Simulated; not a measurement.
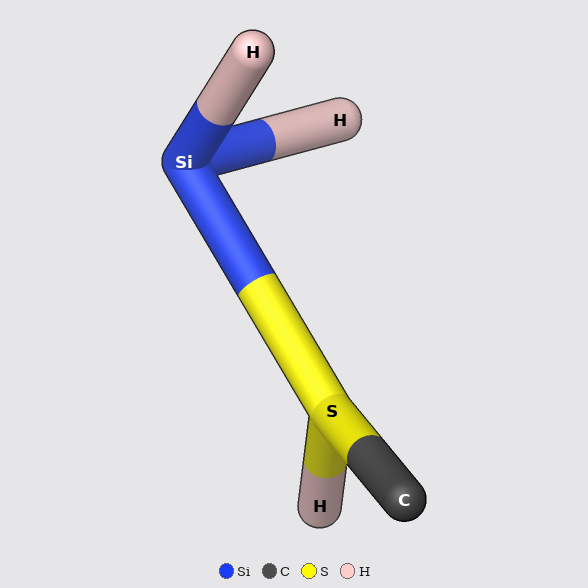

Charge −1, singlet. The computed structure is the end point of a PBE0-D4/def2-TZVPD optimisation. No frequency run is at hand to confirm it as a minimum. Properties computed with RKS PBE0-D4/def2-TZVPPD.

Computed properties:

The species is CH₃SSi⁻.
- HOMO energy (Kohn–Sham orbital): −0.54 eV

Cost: the PBE0-D4/def2-TZVPPD run behind this (6 atoms in its input) took 2.8 s on 2 threads of Arm Neoverse V2. The host was shared, and the program was a development build.
